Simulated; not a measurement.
## Geometry relaxation of SiH$_{3}$OF

System: SiH$_{3}$OF, SMILES O[SiH2]F.
Method: PBE/def2-SVP, RKS.

The geometry comes from this level: PBE0-D4/def2-TZVP.

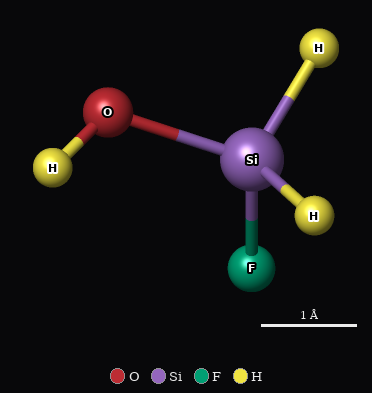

*The input geometry (ball-and-stick view, seen at a tilt).*

Bond lengths as drawn: F–Si 1.60 Å, H–O 0.96 Å, H–Si 1.47 to 1.48 Å and O–Si 1.63 Å.

**Input file**
```yaml
crystal:
  periodic: [false, false, false]
  atoms:
    - symbol: O
      position_ang: [-0.853500, -0.209200, -0.924100]
    - symbol: Si
      position_ang: [0.378300, -0.009300, 0.123900]
    - symbol: F
      position_ang: [0.180800, -0.922800, 1.417800]
    - symbol: H
      position_ang: [-1.714200, 0.150200, -0.705600]
    - symbol: H
      position_ang: [1.595600, -0.458500, -0.575800]
    - symbol: H
      position_ang: [0.455100, 1.385600, 0.617600]
basis:
  gaussian:
    orbitals: def2-SVP
hamiltonian:
  xc: pbe
relax:
  f_tol: 0.002
output: {orbitals: {seedname: orbitals}}
```

Run on 1 thread of Intel Xeon (Granite Rapids), 32 GiB of memory available, shared host.

Launch command:
```bash
dft run in.yaml --threads 1 --pin off --max-ram 3480MiB --events-out events.jsonl --progress --plain --runs-dir runs
```

**Log**
```
The last accepted step is kept in runs//last_step.txt (removed where the run ends without a failure and the disk answers)
Functional definition: PBE
  name "PBE"
  parameter kappa = 0.804
  parameter beta = 0.06672455060314922
  exchange = pbe_x(kappa = kappa, mu = beta*pi^2/3)
  correlation = pbe_c(beta = beta)
661 factors; their error is unknown
mean field evaluation 1: about -12671.8239 eV, gradient 5.9e1 eV
mean field evaluation 2: about -12649.4082 eV, gradient 1.2e2 eV
mean field evaluation 4: about -12677.4715 eV, gradient 9.3e0 eV
mean field evaluation 8: about -12677.6025 eV, gradient 2.3e-1 eV
mean field evaluation 16: about -12677.5578 eV, gradient 7.2e-5 eV
mean field -12677.55778290 eV, -465.8916553644 hartree, gradient 7.2e-5 eV, S^2 0.000000; 0 other end points of the search recorded, 0 dependent functions left out
the calculation of the forces begins
reference -12677.55780991 eV, -465.8916563568 hartree; 17, 17 occupied and 44, 44 virtual orbitals, 661 factors
relax step   1: F+E_penalty+E_count = -12677.55778290 eV  Δ(F+E_penalty+E_count) = +0.000e0 eV  max|allowed force component| = 1.233e0 eV/Å  Δτ_max = 0.0000 Å  (24 SCF iters, accepted)
these checks for a lower state are left out or cut short: starts, cluster_reference, orbital_swaps, neighbouring_geometries, increment
661 factors; their error is unknown
mean field -12677.60200990 eV, -465.8932806767 hartree, gradient 9.5e-6 eV, S^2 0.000000; 0 other end points of the search recorded, 0 dependent functions left out
the calculation of the forces begins
reference -12677.60203691 eV, -465.8932816691 hartree; 17, 17 occupied and 44, 44 virtual orbitals, 661 factors
relax step   2: F+E_penalty+E_count = -12677.60200990 eV  Δ(F+E_penalty+E_count) = -4.423e-2 eV  max|allowed force component| = 6.768e-1 eV/Å  Δτ_max = 0.0207 Å  (27 SCF iters, accepted)
these checks for a lower state are left out or cut short: starts, cluster_reference, orbital_swaps, neighbouring_geometries, increment
661 factors; their error is unknown
mean field -12677.61858733 eV, -465.8938898860 hartree, gradient 1.0e-5 eV, S^2 0.000000; 0 other end points of the search recorded, 0 dependent functions left out
the calculation of the forces begins
reference -12677.61861422 eV, -465.8938908741 hartree; 17, 17 occupied and 44, 44 virtual orbitals, 661 factors
relax step   3: F+E_penalty+E_count = -12677.61858733 eV  Δ(F+E_penalty+E_count) = -1.658e-2 eV  max|allowed force component| = 1.159e-1 eV/Å  Δτ_max = 0.0201 Å  (27 SCF iters, accepted)
these checks for a lower state are left out or cut short: starts, cluster_reference, orbital_swaps, neighbouring_geometries, increment
661 factors; their error is unknown
mean field evaluation 32: about -12677.6639 eV, gradient 2.1e-3 eV
mean field -12677.61908819 eV, -465.8939082922 hartree, gradient 1.0e-5 eV, S^2 0.000000; 0 other end points of the search recorded, 0 dependent functions left out
the calculation of the forces begins
reference -12677.61911506 eV, -465.8939092796 hartree; 17, 17 occupied and 44, 44 virtual orbitals, 661 factors
relax step   4: F+E_penalty+E_count = -12677.61908819 eV  Δ(F+E_penalty+E_count) = -5.009e-4 eV  max|allowed force component| = 1.208e-1 eV/Å  Δτ_max = 0.0138 Å  (26 SCF iters, accepted)
these checks for a lower state are left out or cut short: starts, cluster_reference, orbital_swaps, neighbouring_geometries, increment
661 factors; their error is unknown
mean field -12677.62002726 eV, -465.8939428024 hartree, gradient 9.9e-6 eV, S^2 0.000000; 0 other end points of the search recorded, 0 dependent functions left out
the calculation of the forces begins
reference -12677.62005411 eV, -465.8939437888 hartree; 17, 17 occupied and 44, 44 virtual orbitals, 661 factors
relax step   5: F+E_penalty+E_count = -12677.62002726 eV  Δ(F+E_penalty+E_count) = -9.391e-4 eV  max|allowed force component| = 4.292e-2 eV/Å  Δτ_max = 0.0124 Å  (27 SCF iters, accepted)
these checks for a lower state are left out or cut short: starts, cluster_reference, orbital_swaps, neighbouring_geometries, increment
661 factors; their error is unknown
mean field -12677.62013048 eV, -465.8939465957 hartree, gradient 9.8e-6 eV, S^2 0.000000; 0 other end points of the search recorded, 0 dependent functions left out
the calculation of the forces begins
reference -12677.62015732 eV, -465.8939475818 hartree; 17, 17 occupied and 44, 44 virtual orbitals, 661 factors
relax step   6: F+E_penalty+E_count = -12677.62013048 eV  Δ(F+E_penalty+E_count) = -1.032e-4 eV  max|allowed force component| = 2.408e-2 eV/Å  Δτ_max = 0.0119 Å  (27 SCF iters, accepted)
these checks for a lower state are left out or cut short: starts, cluster_reference, orbital_swaps, neighbouring_geometries, increment
661 factors; their error is unknown
mean field -12677.62018058 eV, -465.8939484365 hartree, gradient 1.1e-5 eV, S^2 0.000000; 0 other end points of the search recorded, 0 dependent functions left out
the calculation of the forces begins
reference -12677.62020741 eV, -465.8939494227 hartree; 17, 17 occupied and 44, 44 virtual orbitals, 661 factors
relax step   7: F+E_penalty+E_count = -12677.62018058 eV  Δ(F+E_penalty+E_count) = -5.009e-5 eV  max|allowed force component| = 7.831e-3 eV/Å  Δτ_max = 0.0029 Å  (20 SCF iters, accepted)
these checks for a lower state are left out or cut short: starts, cluster_reference, orbital_swaps, neighbouring_geometries, increment
661 factors; their error is unknown
mean field -12677.62018415 eV, -465.8939485679 hartree, gradient 6.7e-5 eV, S^2 0.000000; 0 other end points of the search recorded, 0 dependent functions left out
the calculation of the forces begins
reference -12677.62021099 eV, -465.8939495541 hartree; 17, 17 occupied and 44, 44 virtual orbitals, 661 factors
relax step   8: F+E_penalty+E_count = -12677.62018415 eV  Δ(F+E_penalty+E_count) = -3.574e-6 eV  max|allowed force component| = 7.948e-4 eV/Å  Δτ_max = 0.0011 Å  (17 SCF iters, accepted)
661 factors; their error is unknown
mean field evaluation 64: about -12671.9186 eV, gradient 5.8e1 eV
```

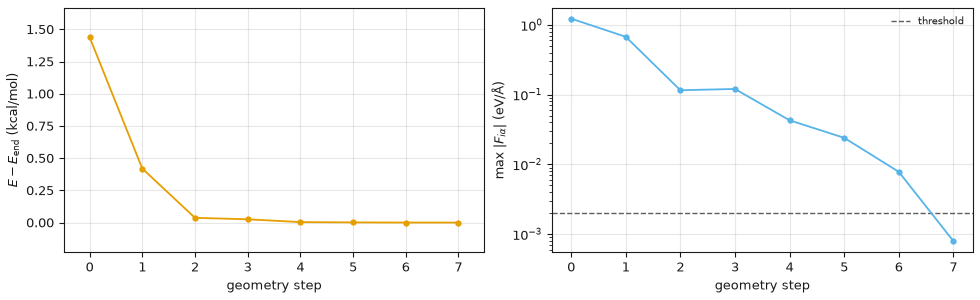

*Progress of the relaxation, step by step (the first geometry is step 0 here and step 1 in the log).*

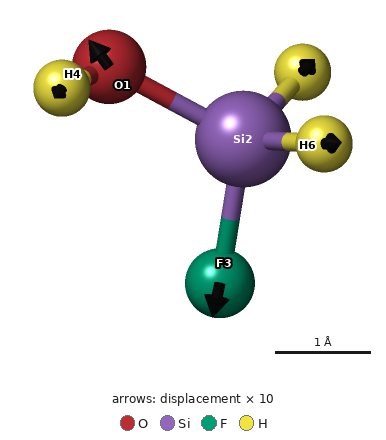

*The starting structure with the displacements as black arrows, magnified 10 times (ball-and-stick view, seen at a tilt). The two geometries are laid on each other by the best rigid fit.*

Over 7 geometry steps the energy falls by 1.44 kcal/mol. Largest force component: 1.2 eV/Å at the start, 0.0008 eV/Å at the end. F3 moves most after the best rigid fit: 0.038 Å. Largest moves by element: F 0.038 Å, O 0.037 Å, H 0.024 Å, Si 0.007 Å. Among the contacts that change: Si2–F3 1.596 → 1.638 Å, O1–Si2 1.630 → 1.665 Å, Si2–H6 1.482 → 1.501 Å, Si2–H5 1.474 → 1.492 Å. Among the angles that change: Si2–O1–H4 119.1° → 116.2°. (Atoms are counted from 1 in the order of the input.)

```
mean field -12677.62018415 eV, -465.8939485679 hartree, gradient 6.7e-5 eV, S^2 0.000000; 1 other end points of the search recorded, 0 dependent functions left out
the calculation of the forces begins
reference -12677.62021099 eV, -465.8939495541 hartree; 17, 17 occupied and 44, 44 virtual orbitals, 661 factors
Total energy: -12677.62021099 eV, -465.8939495541 hartree
Atom 0 at    -0.864958    -0.215542    -0.958422 Å, force    -0.000071     0.000066     0.000035 eV/Å
Atom 1 at     0.384037    -0.005747     0.122364 Å, force    -0.000287     0.000795     0.000191 eV/Å
Atom 2 at     0.171638    -0.941604     1.449460 Å, force     0.000099    -0.000127    -0.000193 eV/Å
Atom 3 at    -1.727175     0.150696    -0.695693 Å, force    -0.000188    -0.000128    -0.000003 eV/Å
Atom 4 at     1.615080    -0.459074    -0.587643 Å, force     0.000360    -0.000271     0.000129 eV/Å
Atom 5 at     0.463478     1.407272     0.623734 Å, force     0.000087    -0.000335    -0.000160 eV/Å
Dipole moment:    -0.183094     0.279121    -0.058335 e Å
```

**Trajectory as extended XYZ (Å, eV, eV/Å), 8 frames, from step=1 to step=8**
```
6
Properties=species:S:1:pos:R:3:forces:R:3 step=1 energy=-12677.55778
O    -0.8535   -0.2092   -0.9241   -0.2158  -0.4138  -0.9362
Si    0.3783   -0.0093    0.1239    0.6728   0.7227  -0.3901
F     0.1808   -0.9228    1.4178   -0.1748  -0.8621   1.2327
H    -1.7142    0.1502   -0.7056   -0.6215   0.2677   0.1662
H     1.5956   -0.4585   -0.5758    0.2874  -0.0830  -0.1896
H     0.4551    1.3856    0.6176    0.0520   0.3686   0.1171
6
Properties=species:S:1:pos:R:3:forces:R:3 step=2 energy=-12677.60201
O    -0.8605   -0.2131   -0.9334   -0.2897  -0.1754  -0.5006
Si    0.3789   -0.0102    0.1275    0.4660   0.5107  -0.2455
F     0.1808   -0.9345    1.4349   -0.1013  -0.4699   0.6768
H    -1.7304    0.1507   -0.7145   -0.1406   0.0809   0.0823
H     1.6074   -0.4571   -0.5831    0.0606  -0.0303  -0.0516
H     0.4660    1.4002    0.6225    0.0051   0.0841   0.0386
6
Properties=species:S:1:pos:R:3:forces:R:3 step=3 energy=-12677.61859
O    -0.8664   -0.2144   -0.9460   -0.0317  -0.0514  -0.1159
Si    0.3836   -0.0061    0.1277    0.0467   0.0804  -0.0102
F     0.1823   -0.9427    1.4532   -0.0151  -0.0368   0.0556
H    -1.7381    0.1505   -0.7191    0.0161   0.0228   0.0637
H     1.6112   -0.4592   -0.5900   -0.0117   0.0004   0.0066
H     0.4695    1.4079    0.6280   -0.0043  -0.0154   0.0001
6
Properties=species:S:1:pos:R:3:forces:R:3 step=4 energy=-12677.61909
O    -0.8641   -0.2104   -0.9514    0.0709  -0.0837  -0.1208
Si    0.3828   -0.0042    0.1267    0.0791   0.0623  -0.0344
F     0.1746   -0.9422    1.4499   -0.0153  -0.0343   0.0661
H    -1.7336    0.1427   -0.7086   -0.1178   0.0676   0.0707
H     1.6104   -0.4595   -0.5898   -0.0075   0.0044   0.0118
H     0.4719    1.4096    0.6269   -0.0094  -0.0162   0.0065
6
Properties=species:S:1:pos:R:3:forces:R:3 step=5 energy=-12677.62003
O    -0.8635   -0.2091   -0.9587    0.0428  -0.0350  -0.0383
Si    0.3850   -0.0038    0.1223   -0.0031   0.0075   0.0162
F     0.1681   -0.9393    1.4492    0.0038  -0.0036  -0.0043
H    -1.7312    0.1407   -0.6966   -0.0429   0.0288   0.0266
H     1.6143   -0.4602   -0.5893   -0.0025   0.0015   0.0036
H     0.4695    1.4078    0.6269    0.0020   0.0008  -0.0038
6
Properties=species:S:1:pos:R:3:forces:R:3 step=6 energy=-12677.62013
O    -0.8653   -0.2182   -0.9581    0.0007   0.0107  -0.0010
Si    0.3830   -0.0049    0.1226    0.0241  -0.0191   0.0025
F     0.1723   -0.9414    1.4495   -0.0028   0.0024   0.0020
H    -1.7264    0.1515   -0.6973   -0.0144   0.0016   0.0006
H     1.6136   -0.4584   -0.5882    0.0023   0.0019   0.0013
H     0.4650    1.4074    0.6253   -0.0098   0.0027  -0.0053
6
Properties=species:S:1:pos:R:3:forces:R:3 step=7 energy=-12677.62018
O    -0.8652   -0.2160   -0.9582    0.0027  -0.0015  -0.0005
Si    0.3842   -0.0062    0.1223   -0.0057   0.0078   0.0009
F     0.1719   -0.9415    1.4497    0.0011  -0.0030   0.0000
H    -1.7268    0.1518   -0.6958   -0.0004  -0.0003   0.0005
H     1.6154   -0.4590   -0.5878    0.0003  -0.0018   0.0002
H     0.4626    1.4070    0.6236    0.0020  -0.0012  -0.0011
6
Properties=species:S:1:pos:R:3:forces:R:3 step=8 energy=-12677.62018
O    -0.8650   -0.2155   -0.9584   -0.0001   0.0001   0.0000
Si    0.3840   -0.0057    0.1224   -0.0003   0.0008   0.0002
F     0.1716   -0.9416    1.4495    0.0001  -0.0001  -0.0002
H    -1.7272    0.1507   -0.6957   -0.0002  -0.0001   0.0000
H     1.6151   -0.4591   -0.5876    0.0004  -0.0003   0.0001
H     0.4635    1.4073    0.6237    0.0001  -0.0003  -0.0002
```

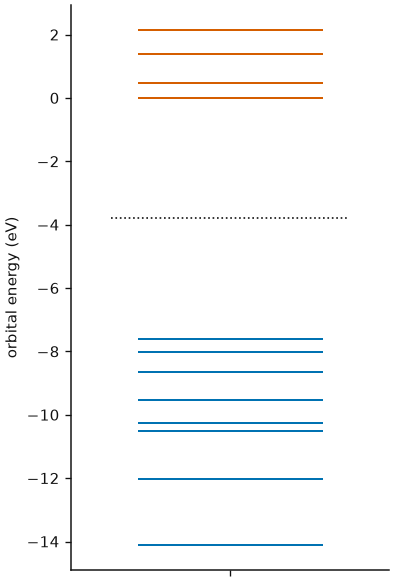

*Orbital energies near the frontier; the dotted line parts filled from empty levels, and levels within 0.02 eV of each other stand side by side.*

Highest filled −7.60 eV, lowest empty 0.00 eV, 7.60 eV apart.

**Summary**

- outcome: converged
- total energy: −465.893950 hartree
- basis functions: 61
- largest force: 0.001 eV/Å
- SCF solution under orbital rotations: stable
- HOMO: −7.60 eV
- LUMO: 0.00 eV
- dipole moment: 1.63 D
- wall time: 6 s
- peak memory: 0.14 GiB
